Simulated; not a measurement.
# B3C: what a guessed cell relaxes into, part 2 of 3

Where does this trial cell of B3C go when cell and atoms are let free?

DFT PBE, scalar-relativistic, plane waves, PAW. The steps go on from the part before.

### Step 4. A loose first relaxation

Contents of input.yaml:

```yaml
crystal:
  lattice:
    - [0.0, 2.62826269, 2.62826269]
    - [2.62826269, 0.0, 2.62826269]
    - [2.62826269, 2.62826269, 0.0]
  atoms:
    - { symbol: B, position: [0.75, 0.75, 0.75] }
    - { symbol: B, position: [0.25, 0.25, 0.25] }
    - { symbol: B, position: [0.5, 0.5, 0.5] }
    - { symbol: C, position: [0.0, 0.0, 0.0] }
basis:
  ecutwfc: 420
kpoints:
  mp_grid: { grid: [6, 6, 6] }
hamiltonian:
  xc: pbe
scf:
  occupations: { method: gaussian, width: 0.1 }
  lower_state_search: "off"
output:
  forces: true
  stress: true
  eigenvalues: true
relax:
  adjacent_minimum: "off"
  f_tol: 0.04
  max_steps: 70
  cell: { stress_tol: 0.4 }
```

Launch:

```sh
> dft run input.yaml --threads 1 --pin off --max-ram 2560MiB --backend cpu --events-out ev --progress --plain --runs-dir out
```

The log of the run:

```text
Warning: RAYON_NUM_THREADS=1 ignored (pool sized by the plan → 1); use --threads N
Engine: dft, aarch64-unknown-linux-gnu
Pseudopotentials: kind: paw
Pseudopotential: B, paw, valence charge 3, recommended cutoff 420 eV (normal), B.paw
Pseudopotential: C, paw, valence charge 4, recommended cutoff 420 eV (normal), C.paw
Functional definition: PBE
  parameter kappa = 0.804
  parameter beta = 0.06672455060314922
  exchange = pbe_x(kappa = kappa, mu = beta*pi^2/3)
  correlation = pbe_c(beta = beta)
Crystal: 4 atoms, lattice volume = 36.311 Å³
Basis set: ecut = 420 eV, 725 PW (Γ), exchange–correlation on 50×50×50 points (8 copies of the dense FFT grid, shifted against one another)
Bands: 11, of which v1, the nominal top of the filled ones, is band 7 counted from 1 (6 counted from 0)
Symmetry: 48 space group operations
Space group: Fm-3m (ITA 225), of the structure as read, at distance tolerance 3.3e-5 Å
k-points: 16 of 216
Non-local potential: B, projectors of the file, l = 0: 2, l = 1: 2, l = 2: 1
Non-local potential: C, projectors of the file, l = 0: 2, l = 1: 2, l = 2: 1
PAW form: soft (Blöchl's): semilocal exchange-correlation on the pseudo side does not see the compensation charge
PAW one-centre angular grid: B, 110 points (default); XC on 64 Gauss nodes
PAW one-centre angular grid: C, 110 points (default); XC on 64 Gauss nodes
Initial density: superposition of atomic densities (neutral atoms: chi_scale 0, normalization atom), corrected by the library's trained network
Initial wavefunctions: pseudopotential atomic-orbital guess
Functional: x = pbe(κ = 0.804, μ = 0.2195149727645171), c = pbe(β = 0.06672455060314922)
SCF iter   1: F=—  HF=-707.620677 eV  |F-HF|=—  |Δ(HF+E_count)|=         —  Δρ=2.31e-3  dr2=2.09e-3  ethr=1.77e-3  ⟨swp⟩=4.8  Hψ=954  notcnv=0
preconditioner: auto → none  [insulator: Δε(μ)=0.282 eV  Ē_g=8.381 eV  σ=0.100 eV  W_gap=0.50  n_scr=8 (ndim 8)  ℏωp=22.2 eV  f_vac=0.000  D(μ)=2.99/eV (n_scr^D=26)  ε∞_Penn≈8.0]
SCF iter   2: F=—  HF=-707.620227 eV  |F-HF|=—  |Δ(HF+E_count)|=   4.50e-4  Δρ=7.35e-4  dr2=7.63e-5  ethr=1.61e-5  ⟨swp⟩=1.7  Hψ=350  notcnv=0
SCF iter   3: F=—  HF=-707.620345 eV  |F-HF|=—  |Δ(HF+E_count)|=   1.18e-4  Δρ=2.65e-4  dr2=7.84e-6  ethr=5.87e-7  ⟨swp⟩=2.1  Hψ=278  notcnv=0
iter 4 did not close the SCF: its close was put off for the readings that it lacked (scf_convergence_deferred on its scf_iter line)
SCF iter   4: F=-707.620366 eV  HF=-707.620366 eV  |F-HF|=2.07e-9  |Δ(HF+E_count)|=   2.07e-5  Δρ=1.05e-5  dr2=2.13e-8  ethr=6.03e-8  ⟨swp⟩=2.5  Hψ=289  notcnv=0
iter 5 did not close the SCF: its close was put off for the readings that it lacked (scf_convergence_deferred on its scf_iter line)
SCF iter   5: F=-707.620366 eV  HF=-707.620366 eV  |F-HF|=3.10e-10  |Δ(HF+E_count)|=   6.79e-9  Δρ=1.92e-6  dr2=5.09e-10  ethr=1.64e-10  ⟨swp⟩=2.6  Hψ=275  notcnv=0
SCF iter   6: F=-707.620366 eV  HF=-707.620366 eV  |F-HF|=5.57e-12  |Δ(HF+E_count)|=  3.90e-10  Δρ=1.71e-7  dr2=1.20e-11  ethr=3.92e-12  ⟨swp⟩=1.8  Hψ=598  notcnv=0
SCF 1 converged in 6 iterations: F = -707.620366 eV  dr2 = 1.20e-11
relax step   1: F+E_penalty+E_count = -707.62036551 eV  Δ(F+E_penalty+E_count) = +0.000e0 eV  max|allowed force component| = 2.313e-17 eV/Å  Δτ_max = 0.0000 Å  P = -35.091 GPa  Ω = 36.311 Å³  (6 SCF iters, dr2 threshold 1.00e-7 eV, accepted)
Crystal: 4 atoms, lattice volume = 31.255 Å³
Basis set: ecut = 420 eV, 609 PW (Γ), exchange–correlation on 50×50×50 points (8 copies of the dense FFT grid, shifted against one another)
Initial density: handed on by an earlier stage of this run
Initial wavefunctions: those handed on with the density
iter 1 solved again at ethr=1.37e-4 eV; its pass at ethr=3.10e-3 eV (dr2=1.78e-2 eV) is discarded
SCF iter   1: F=—  HF=-708.631254 eV  |F-HF|=—  |Δ(HF+E_count)|=         —  Δρ=6.08e-3  dr2=1.73e-2  ethr=1.37e-4  ⟨swp⟩=1.0  Hψ=1338  notcnv=0
preconditioner: auto → none  [insulator: Δε(μ)=0.293 eV  Ē_g=9.324 eV  σ=0.100 eV  W_gap=0.92  n_scr=8 (ndim 8)  ℏωp=23.9 eV  f_vac=0.000  D(μ)=0.56/eV (n_scr^D=0)  ε∞_Penn≈7.6]
SCF iter   2: F=—  HF=-708.626333 eV  |F-HF|=—  |Δ(HF+E_count)|=   4.92e-3  Δρ=2.20e-3  dr2=1.79e-3  ethr=1.33e-4  ⟨swp⟩=2.0  Hψ=223  notcnv=0
SCF iter   3: F=—  HF=-708.625700 eV  |F-HF|=—  |Δ(HF+E_count)|=   6.33e-4  Δρ=2.69e-4  dr2=8.59e-6  ethr=1.38e-5  ⟨swp⟩=2.1  Hψ=230  notcnv=0
SCF iter   4: F=—  HF=-708.625694 eV  |F-HF|=—  |Δ(HF+E_count)|=   6.01e-6  Δρ=3.59e-5  dr2=1.76e-7  ethr=6.61e-8  ⟨swp⟩=2.4  Hψ=281  notcnv=0
iter 5 did not close the SCF: its close was put off for the readings that it lacked (scf_convergence_deferred on its scf_iter line)
SCF iter   5: F=-708.625694 eV  HF=-708.625694 eV  |F-HF|=3.59e-10  |Δ(HF+E_count)|=   7.22e-9  Δρ=4.70e-6  dr2=2.73e-9  ethr=1.35e-9  ⟨swp⟩=2.6  Hψ=258  notcnv=0
SCF iter   6: F=-708.625694 eV  HF=-708.625694 eV  |F-HF|=1.82e-12  |Δ(HF+E_count)|=  5.20e-10  Δρ=2.65e-7  dr2=1.08e-11  ethr=2.10e-11  ⟨swp⟩=1.0  Hψ=520  notcnv=0
SCF 2 converged in 6 iterations: F = -708.625694 eV  dr2 = 1.08e-11
relax step   2: F+E_penalty+E_count = -708.62569400 eV  Δ(F+E_penalty+E_count) = -1.005e0 eV  max|allowed force component| = 9.252e-17 eV/Å  Δτ_max = 0.0000 Å  P = -25.883 GPa  Ω = 31.255 Å³  energy of the carried Pulay correction = +9.956e-3 eV  (6 SCF iters, dr2 threshold 4.00e-7 eV, accepted)
Crystal: 4 atoms, lattice volume = 26.692 Å³
Basis set: ecut = 420 eV, 531 PW (Γ), exchange–correlation on 50×50×50 points (8 copies of the dense FFT grid, shifted against one another)
iter 1 solved again at ethr=6.24e-5 eV; its pass at ethr=3.10e-3 eV (dr2=8.11e-3 eV) is discarded
SCF iter   1: F=—  HF=-709.136489 eV  |F-HF|=—  |Δ(HF+E_count)|=         —  Δρ=5.78e-3  dr2=8.04e-3  ethr=6.24e-5  ⟨swp⟩=1.0  Hψ=1333  notcnv=0
preconditioner: auto → none  [insulator: Δε(μ)=0.322 eV  Ē_g=10.514 eV  σ=0.100 eV  W_gap=0.77  n_scr=8 (ndim 8)  ℏωp=25.9 eV  f_vac=0.000  D(μ)=0.48/eV (n_scr^D=0)  ε∞_Penn≈7.1]
SCF iter   2: F=—  HF=-709.133544 eV  |F-HF|=—  |Δ(HF+E_count)|=   2.95e-3  Δρ=2.45e-3  dr2=1.14e-3  ethr=6.19e-5  ⟨swp⟩=1.6  Hψ=224  notcnv=0
SCF iter   3: F=—  HF=-709.132978 eV  |F-HF|=—  |Δ(HF+E_count)|=   5.66e-4  Δρ=1.59e-4  dr2=2.37e-6  ethr=8.77e-6  ⟨swp⟩=2.5  Hψ=273  notcnv=0
SCF iter   4: F=—  HF=-709.132976 eV  |F-HF|=—  |Δ(HF+E_count)|=   1.15e-6  Δρ=2.39e-5  dr2=9.67e-8  ethr=1.82e-8  ⟨swp⟩=2.5  Hψ=272  notcnv=0
iter 5 did not close the SCF: its close was put off for the readings that it lacked (scf_convergence_deferred on its scf_iter line)
SCF iter   5: F=-709.132976 eV  HF=-709.132976 eV  |F-HF|=2.89e-10  |Δ(HF+E_count)|=   1.79e-8  Δρ=3.47e-6  dr2=1.52e-9  ethr=7.44e-10  ⟨swp⟩=2.6  Hψ=281  notcnv=0
SCF iter   6: F=-709.132976 eV  HF=-709.132976 eV  |F-HF|=1.71e-12  |Δ(HF+E_count)|=  1.60e-10  Δρ=3.12e-7  dr2=1.44e-11  ethr=1.17e-11  ⟨swp⟩=1.0  Hψ=504  notcnv=0
SCF 3 converged in 6 iterations: F = -709.132976 eV  dr2 = 1.44e-11
relax step   3: F+E_penalty+E_count = -709.13297640 eV  Δ(F+E_penalty+E_count) = -5.073e-1 eV  max|allowed force component| = 1.422e-16 eV/Å  Δτ_max = 0.0000 Å  P = -5.687 GPa  Ω = 26.692 Å³  energy of the carried Pulay correction = +2.032e-2 eV  (6 SCF iters, dr2 threshold 4.00e-7 eV, accepted)
Crystal: 4 atoms, lattice volume = 25.767 Å³
iter 1 solved again at ethr=3.33e-6 eV; its pass at ethr=3.10e-3 eV (dr2=4.34e-4 eV) is discarded
SCF iter   1: F=—  HF=-709.147691 eV  |F-HF|=—  |Δ(HF+E_count)|=         —  Δρ=1.53e-3  dr2=4.14e-4  ethr=3.33e-6  ⟨swp⟩=2.1  Hψ=1223  notcnv=0
preconditioner: auto → none  [insulator: Δε(μ)=0.380 eV  Ē_g=10.811 eV  σ=0.100 eV  W_gap=0.94  n_scr=8 (ndim 8)  ℏωp=26.4 eV  f_vac=0.000  D(μ)=0.54/eV (n_scr^D=0)  ε∞_Penn≈7.0]
SCF iter   2: F=—  HF=-709.147559 eV  |F-HF|=—  |Δ(HF+E_count)|=   1.32e-4  Δρ=6.89e-4  dr2=6.87e-5  ethr=3.18e-6  ⟨swp⟩=1.3  Hψ=191  notcnv=0
SCF iter   3: F=—  HF=-709.147536 eV  |F-HF|=—  |Δ(HF+E_count)|=   2.37e-5  Δρ=4.67e-5  dr2=3.02e-7  ethr=5.28e-7  ⟨swp⟩=2.2  Hψ=271  notcnv=0
iter 4 did not close the SCF: its close was put off for the readings that it lacked (scf_convergence_deferred on its scf_iter line)
SCF iter   4: F=-709.147536 eV  HF=-709.147536 eV  |F-HF|=1.18e-9  |Δ(HF+E_count)|=   2.83e-8  Δρ=9.06e-6  dr2=6.75e-9  ethr=2.33e-9  ⟨swp⟩=2.5  Hψ=277  notcnv=0
iter 5 did not close the SCF: its close was put off for the readings that it lacked (scf_convergence_deferred on its scf_iter line)
SCF iter   5: F=-709.147536 eV  HF=-709.147536 eV  |F-HF|=2.05e-12  |Δ(HF+E_count)|=   1.90e-9  Δρ=5.12e-7  dr2=2.96e-11  ethr=5.19e-11  ⟨swp⟩=2.1  Hψ=269  notcnv=0
SCF iter   6: F=-709.147536 eV  HF=-709.147536 eV  |F-HF|=2.27e-13  |Δ(HF+E_count)|=  6.37e-12  Δρ=6.02e-8  dr2=4.53e-13  ethr=1.00e-12  ⟨swp⟩=1.0  Hψ=416  notcnv=0
SCF 4 converged in 6 iterations: F = -709.147536 eV  dr2 = 4.53e-13
relax step   4: F+E_penalty+E_count = -709.14753573 eV  Δ(F+E_penalty+E_count) = -1.456e-2 eV  max|allowed force component| = 1.457e-16 eV/Å  Δτ_max = 0.0000 Å  P = +1.655 GPa  Ω = 25.767 Å³  energy of the carried Pulay correction = +2.261e-2 eV  (6 SCF iters, dr2 threshold 4.00e-7 eV, accepted)
Crystal: 4 atoms, lattice volume = 25.957 Å³
iter 1 solved again at ethr=1.74e-7 eV; its pass at ethr=3.10e-3 eV (dr2=2.26e-5 eV) is discarded
SCF iter   1: F=—  HF=-709.148065 eV  |F-HF|=—  |Δ(HF+E_count)|=         —  Δρ=3.34e-4  dr2=2.16e-5  ethr=1.74e-7  ⟨swp⟩=2.4  Hψ=1195  notcnv=0
preconditioner: auto → none  [insulator: Δε(μ)=0.384 eV  Ē_g=10.752 eV  σ=0.100 eV  W_gap=0.94  n_scr=8 (ndim 8)  ℏωp=26.3 eV  f_vac=0.000  D(μ)=0.54/eV (n_scr^D=0)  ε∞_Penn≈7.0]
SCF iter   2: F=—  HF=-709.148059 eV  |F-HF|=—  |Δ(HF+E_count)|=   6.53e-6  Δρ=1.50e-4  dr2=3.49e-6  ethr=1.66e-7  ⟨swp⟩=1.5  Hψ=200  notcnv=0
iter 3 did not close the SCF: its close was put off for the readings that it lacked (scf_convergence_deferred on its scf_iter line)
SCF iter   3: F=-709.148057 eV  HF=-709.148057 eV  |F-HF|=1.77e-9  |Δ(HF+E_count)|=   1.21e-6  Δρ=1.00e-5  dr2=1.08e-8  ethr=2.69e-8  ⟨swp⟩=2.3  Hψ=262  notcnv=0
iter 4 did not close the SCF: its close was put off for the readings that it lacked (scf_convergence_deferred on its scf_iter line)
SCF iter   4: F=-709.148057 eV  HF=-709.148057 eV  |F-HF|=3.18e-11  |Δ(HF+E_count)|=   1.09e-9  Δρ=1.85e-6  dr2=3.09e-10  ethr=8.27e-11  ⟨swp⟩=2.2  Hψ=275  notcnv=0
iter 5 did not close the SCF: its close was put off for the readings that it lacked (scf_convergence_deferred on its scf_iter line)
SCF iter   5: F=-709.148057 eV  HF=-709.148057 eV  |F-HF|=3.41e-13  |Δ(HF+E_count)|=  7.05e-11  Δρ=1.51e-7  dr2=1.79e-12  ethr=2.37e-12  ⟨swp⟩=2.5  Hψ=264  notcnv=0
SCF iter   6: F=-709.148057 eV  HF=-709.148057 eV  |F-HF|=0.00e0  |Δ(HF+E_count)|=  7.96e-13  Δρ=1.45e-8  dr2=2.74e-14  ethr=1.00e-12  ⟨swp⟩=1.0  Hψ=416  notcnv=0
SCF 5 converged in 6 iterations: F = -709.148057 eV  dr2 = 2.74e-14
relax step   5: F+E_penalty+E_count = -709.14805731 eV  Δ(F+E_penalty+E_count) = -5.216e-4 eV  max|allowed force component| = 1.261e-16 eV/Å  Δτ_max = 0.0000 Å  P = +0.034 GPa  Ω = 25.957 Å³  energy of the carried Pulay correction = +2.213e-2 eV  (6 SCF iters, dr2 threshold 4.00e-7 eV, accepted)
Basis set: ecut = 420 eV, 531 PW (Γ), exchange–correlation on 48×48×48 points (8 copies of the dense FFT grid, shifted against one another)
Initial wavefunctions: pseudopotential atomic-orbital guess (no wavefunctions were taken with the density)
iter 1 solved again at ethr=3.62e-8 eV; its pass at ethr=3.10e-3 eV (dr2=4.71e-6 eV) is discarded
SCF iter   1: F=—  HF=-709.142919 eV  |F-HF|=—  |Δ(HF+E_count)|=         —  Δρ=4.38e-4  dr2=5.60e-6  ethr=3.62e-8  ⟨swp⟩=3.0  Hψ=1484  notcnv=0
preconditioner: auto → none  [insulator: Δε(μ)=0.384 eV  Ē_g=10.753 eV  σ=0.100 eV  W_gap=0.94  n_scr=8 (ndim 8)  ℏωp=26.3 eV  f_vac=0.000  D(μ)=0.54/eV (n_scr^D=0)  ε∞_Penn≈7.0]
SCF iter   2: F=—  HF=-709.142941 eV  |F-HF|=—  |Δ(HF+E_count)|=   2.19e-5  Δρ=2.21e-4  dr2=1.33e-6  ethr=3.62e-8  ⟨swp⟩=2.0  Hψ=280  notcnv=0
SCF iter   3: F=—  HF=-709.142946 eV  |F-HF|=—  |Δ(HF+E_count)|=   5.13e-6  Δρ=9.09e-6  dr2=5.10e-9  ethr=1.03e-8  ⟨swp⟩=2.1  Hψ=278  notcnv=0
iter 4 did not close the SCF: its close was put off for the readings that it lacked (scf_convergence_deferred on its scf_iter line)
SCF iter   4: F=-709.142946 eV  HF=-709.142946 eV  |F-HF|=2.73e-11  |Δ(HF+E_count)|=   7.50e-9  Δρ=5.07e-7  dr2=4.94e-11  ethr=3.92e-11  ⟨swp⟩=2.1  Hψ=286  notcnv=0
iter 5 did not close the SCF: its close was put off for the readings that it lacked (scf_convergence_deferred on its scf_iter line)
SCF iter   5: F=-709.142946 eV  HF=-709.142946 eV  |F-HF|=1.14e-13  |Δ(HF+E_count)|=  9.55e-12  Δρ=8.09e-8  dr2=8.13e-13  ethr=1.00e-12  ⟨swp⟩=2.3  Hψ=270  notcnv=0
SCF iter   6: F=-709.142946 eV  HF=-709.142946 eV  |F-HF|=0.00e0  |Δ(HF+E_count)|=  2.27e-13  Δρ=1.79e-8  dr2=1.49e-14  ethr=1.00e-12  ⟨swp⟩=1.1  Hψ=417  notcnv=0
SCF 6 converged in 6 iterations: F = -709.142946 eV  dr2 = 1.49e-14
relax step   6: F+E_penalty+E_count = -709.14294591 eV  Δ(F+E_penalty+E_count) = +5.111e-3 eV  max|allowed force component| = 1.330e-16 eV/Å  Δτ_max = 0.0000 Å  P = -0.321 GPa  Ω = 25.957 Å³  stress off target by 3.21e-1 GPa  SCF on the basis re-selected at this cell (its energy is not comparable with the rows above)  (6 SCF iters)
basis re-selected at this cell: Δ(F+E_penalty+E_count) = +5.111e-3 eV, ΔP = -0.355 GPa vs the last step (what re-selecting the basis moved, of the pressure what is left beyond the Pulay correction that the steps carried, after the strain that the cell walked since its last selection, with what the two solves' SCF thresholds leave and, on support functions, any second-order correction that the steps lacked; it is no measure of the basis error at this ecutwfc). The dense FFT grid was sized anew with the basis: this SCF ran on 24×24×24 points, the steps before it on 25×25×25, so part of this shift can come from that change (see relax.cell in the input reference). This SCF's stress stands 3.21e-1 GPa from its target on what of the cell is left free (relax.cell.stress_tol is 4.00e-1 GPa) and its largest allowed force component is 1.33e-16 eV/Å (relax.f_tol is 4.00e-2 eV/Å): within both
SCF converged after 6 iterations
Free energy (F): -709.142946 eV
Harris-Foulkes:  -709.142946 eV  (|F-HF|=0.00e0)
Internal energy: -709.140246 eV  (E = F + TS)
E sigma→0 (E₀):  -709.141596 eV
Entropy (-TS):   -0.002699 eV (-0.675 meV/atom)
Fermi energy:    12.457301 eV
--- Per-component energies (eV) ---
  E_band       = 67.799794
  E_kinetic    = 217.987207
  E_local      = -52.352758  (includes V_loc(G=0)·N_el)
  E_nonlocal   = 65.223936
  E_hartree    = 9.987814
  E_xc         = -142.239178
  E_vxc        = -171.324726  (∫ρ·V_xc dr)
  E_paw        = -332.445196  (= ΣΔE_a)
  E_vpaw       = -11.709490  (= ΣTr[D̂ρ^β])
  E_aug_tail   = -0.000004  (compensation charges beyond the density's cutoff)
  E_ewald      = -475.302069
  E_smearing   = -0.002699  (= −TS)
  E_closure    = -0.000000  (closes the sum)
  Σ components = -709.142946   (vs F -709.142946, Δ=0.00e0)
--- Forces (eV/Å), atoms counted from 1 ---
  atom   1  B     -0.00000000     0.00000000     0.00000000
  atom   2  B      0.00000000    -0.00000000    -0.00000000
  atom   3  B      0.00000000    -0.00000000    -0.00000000
  atom   4  C     -0.00000000     0.00000000     0.00000000
  max |Σ_I F_I| component: 1.39e-17 eV/Å
--- Stress (GPa, compression-positive) ---
       -0.321464      -0.000000      -0.000000
       -0.000000      -0.321464      -0.000000
       -0.000000      -0.000000      -0.321464
  P = ⅓ Tr σ = -0.3215 GPa (-3.215 kbar)
--- Band table (eV; the first three rows and the last of 16) ---
  k-point 0: bands = ["-6.0379", "9.2567", "9.2567", "9.2567", "10.2401", "10.6911", "10.6911", "10.6911", "12.8194", "12.8194", "12.8194"]
  k-point 1: bands = ["-5.5847", "5.3366", "8.3111", "8.3111", "10.1401", "11.3656", "11.3656", "12.5928", "12.9768", "12.9768", "13.9341"]
  k-point 2: bands = ["-4.2474", "1.4176", "7.7289", "7.7289", "9.7787", "9.8303", "9.8303", "12.6268", "15.9756", "16.0242", "16.0242"]
  k-point 15: bands = ["-0.9567", "0.7588", "2.0329", "2.3530", "9.1154", "10.9446", "13.7711", "15.4897", "17.1178", "17.9529", "19.4373"]
--- Relaxed structure (5 steps of the walk, 5 accepted, 1 SCFs on fresh bases) ---
  F+E_penalty+E_count = -709.14294591 eV   max|allowed force component| = 1.330e-16 eV/Å   (the final SCF, on the basis selected at the relaxed cell)
  cell:  # Å, volume = 25.9573 Å³
    - [5.350140418544075e-34, 2.350046995535212, 2.350046995535212]
    - [2.350046995535212, 1.4075965456870362e-33, 2.350046995535212]
    - [2.350046995535212, 2.350046995535212, -8.08890310222175e-34]
  atoms:
    - { symbol: B, position: [0.7499999999999999, 0.7499999999999999, 0.7499999999999999] }
    - { symbol: B, position: [0.25, 0.25, 0.25] }
    - { symbol: B, position: [0.5, 0.5, 0.5] }
    - { symbol: C, position: [-3.6877374513808713e-34, 3.6991870890048224e-34, 3.880473018050712e-34] }
```

Run time: 3.3 s. Hardware: 1 thread of Arm Neoverse V2, shared host; peak memory 0.27 GiB.

The steps of the relaxation:

```csv
step,E - E(step 1) (eV/cell),largest force component (eV/Å),pressure (GPa),volume (Å³)
1,0.0000,0.0000,-35.09,36.31
2,-1.0053,0.0000,-25.88,31.26
3,-1.5126,0.0000,-5.69,26.69
4,-1.5272,0.0000,1.66,25.77
5,-1.5277,0.0000,0.03,25.96
6,-1.5226,0.0000,-0.32,25.96
```

Step 1 is the start. Step 6 repeats the geometry before it on a plane-wave basis chosen anew for that cell, so its energy need not be comparable with the rows above.

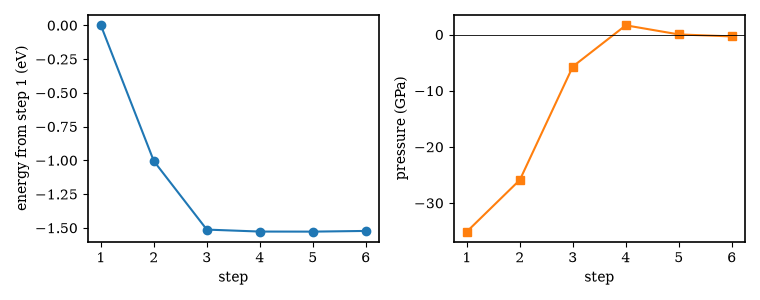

Energy and pressure along the relaxation.

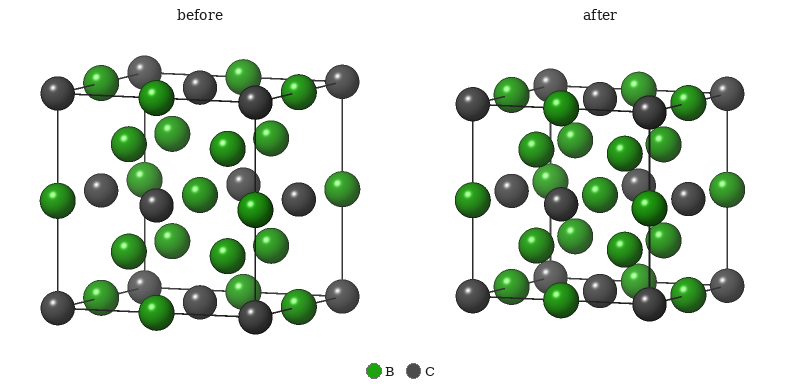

The structure before (left) and after (right) the relaxation, drawn at the same scale.

Lengths and angles in the start's conventional setting:

|  | before | after | change |
| --- | --- | --- | --- |
| a (Å) | 5.257 | 4.700 | -10.6 % |
| b (Å) | 5.257 | 4.700 | -10.6 % |
| c (Å) | 5.257 | 4.700 | -10.6 % |
| volume (Å³/atom) | 9.08 | 6.49 | -28.5 % |
| shortest distance (Å) | 2.276 | 2.035 | -10.6 % |
| space group (0.01 Å) | Fm-3m | Fm-3m | same |

The run keeps the 48 symmetry operations of the start, so it could not have lowered the symmetry.

### Step 5. Spin check on a coarse mesh

Contents of input.yaml:

```yaml
crystal:
  lattice:
    - [0.0, 2.3500469955, 2.3500469955]
    - [2.3500469955, 0.0, 2.3500469955]
    - [2.3500469955, 2.3500469955, 0.0]
  atoms:
    - { symbol: B, position: [0.75, 0.75, 0.75] }
    - { symbol: B, position: [0.25, 0.25, 0.25] }
    - { symbol: B, position: [0.5, 0.5, 0.5] }
    - { symbol: C, position: [0.0, 0.0, 0.0], spin: 1.0 }
basis:
  ecutwfc: 420
kpoints:
  mp_grid: { grid: [6, 6, 6] }
hamiltonian:
  xc: pbe
scf:
  occupations: { method: gaussian, width: 0.1 }
  lower_state_search: "off"
output:
  forces: true
  stress: true
  eigenvalues: true
  populations: true
magnetization:
  spin_polarized: true
```

Launch:

```sh
> dft run input.yaml --threads 1 --pin off --max-ram 2560MiB --backend cpu --events-out ev --progress --plain --runs-dir out
```

The log of the run, shortened:

```text
[...]
SCF converged after 16 iterations
Magnetization: 0.0000 μB (6.5000 up, 6.5000 down)
Absolute magnetization: 0.0000 μB (∫|ρ↑−ρ↓|, with the PAW one-centre terms)
Spin contamination: 0.0000 ħ² per cell (⟨S²⟩ above its minimum at these occupations)
[...]
--- Band table (eV; the first three rows and the last of 32) ---
  k-point 0 ↑: bands = ["-6.0379", "9.2567", "9.2567", "9.2567", "10.2401", "10.6911", "10.6911", "10.6911", "12.8194", "12.8194", "12.8194", "15.0648", "21.5823", "23.2458", "23.2458"]
[...]
--- Löwdin populations: 4 sites ---
  site symbol       q [e]    m [muB]
     0      B      2.9165    -0.0000
     1      B      2.9165    -0.0000
     2      B      3.0059     0.0000
     3      C      4.0735     0.0000
  spilling = 0.006732 (of n_electrons = 13.000000)
```

Wall time 1.6 s (1 thread of Arm Neoverse V2, shared host); peak memory 0.25 GiB.

Per atom:

| atom | Löwdin electrons |
| --- | --- |
| B1 | 2.92 |
| B2 | 2.92 |
| B3 | 3.01 |
| C4 | 4.07 |

The same cell is solved with trial moments on C. The largest site moment that stays is 0.00 μB and the cell's total 0.00 μB. The workflow keeps spin only above 0.25 μB on a site, so the next run goes without spin.

(Part 2 of 3 ends here.)
